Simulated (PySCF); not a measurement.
**Run report: TaOF, frequency calculation**

The run: frequency calculation of TaOF. Method and program: UKS-based PBE0, Ta def2-TZVP with ECP60, O def2-TZVP, F def2-TZVP; non-relativistic Hamiltonian with a scalar-relativistic core potential; density fitting (PySCF 2.14.0).

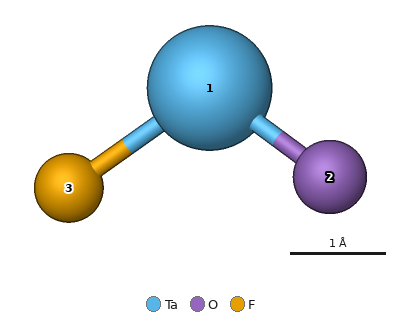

Fig. 1: The structure (ball-and-stick view, seen at a tilt; atoms are numbered from 1 in the order of the input). Sticks mark near contacts.

The input
```python
from pyscf import gto, scf, dft
mol = gto.M(atom='''
Ta     0.000167     0.161909    -0.038744
O     -0.000892    -0.864265    -1.388977
F     -0.000840    -0.814181     1.539430''',
    basis={'Ta': 'def2-TZVP', 'O': 'def2-TZVP', 'F': 'def2-TZVP'},
    ecp={'Ta': 'def2-TZVP'},
    charge=0, spin=0)
mf = dft.UKS(mol, xc='PBE0')
mf.grids.atom_grid = (75, 302)
aux = {'Ta': 'def2-universal-JKFIT', 'O': 'def2-universal-JKFIT', 'F': 'def2-universal-JKFIT'}
mf = mf.density_fit(auxbasis=aux)
mf.conv_tol = 1e-09
mf.diis_space = 10
mf.max_cycle = 60
mf.verbose = 4
mf.kernel()
```

The script is an equivalent of the set-up of the self-consistent field. The run itself was carried out by a driver, which started from the orbitals of the step before it where there was one and computed the further properties.

Hardware: 2 threads of Arm Neoverse V1, 24 GiB of memory available, shared host.

Launched with:
```bash
OMP_NUM_THREADS=2 python axn.py task.json out
```

Log
```
init E= -232.025435535114
  alpha nocc = 15  HOMO = -0.232659695941141  LUMO = -0.102741278008901
  beta  nocc = 15  HOMO = -0.23265975345819  LUMO = -0.102741278008901
  HOMO = -0.232659695941  LUMO = -0.102741278009  gap/eV = 3.53526
cycle= 1 E= -232.025435535114  delta_E= -4.55e-13  |g|= 4.85e-06  |ddm|= 6.73e-06
  alpha nocc = 15  HOMO = -0.232659738934988  LUMO = -0.102741507565549
  beta  nocc = 15  HOMO = -0.232659801110287  LUMO = -0.102741507565549
  HOMO = -0.232659738935  LUMO = -0.102741507566  gap/eV = 3.53526
Extra cycle  E= -232.025435535055  delta_E= 5.91e-11  |g|= 1.36e-05  |ddm|= 9.24e-06
converged SCF energy = -232.025435535055  <S^2> = 0.65329991  2S+1 = 1.9008418
```

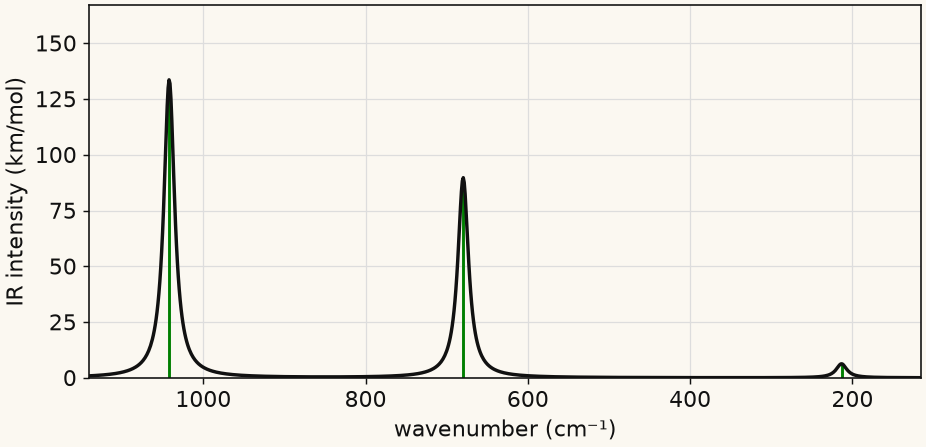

Fig. 2: Harmonic infrared spectrum, unscaled: sticks (degenerate modes added up, dark ones marked on the axis) with a Lorentzian envelope of 16 cm⁻¹ full width, scaled to the tallest stick. 3 modes from 213 to 1042 cm⁻¹, none imaginary. The strongest line is at 1042 cm⁻¹ (134 km/mol). All modes, in cm⁻¹ (km/mol): 213 (6.3), 680 (90), 1042 (134).

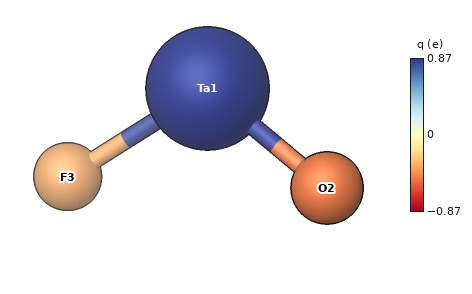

Fig. 3: Mulliken charges, as the colour of each atom (ball-and-stick view, seen at a tilt; atoms are numbered from 1 in the order of the input). By element: Ta +0.83, O −0.47 and F −0.37 e.

Key numbers

| quantity | value |
| --- | --- |
| outcome | converged |
| total energy | −232.025436 hartree |
| ⟨S²⟩ | 0.653 |
| HOMO | −6.33 eV |
| LUMO | −2.80 eV |
| zero-point energy | 0.004409 hartree |
| dipole moment | 2.98 D |
| wavenumbers, lowest and highest | 213 and 1042 cm⁻¹ |
| wall time | 64 s (CPU time 2 min) |
| peak memory | 1.1 GiB |

Checks after the run noted: the SCF density has lower symmetry than the nuclear frame; spin contamination. ⟨S²⟩ is 0.65 against 0.00 for a pure state: the solution is spin-contaminated.
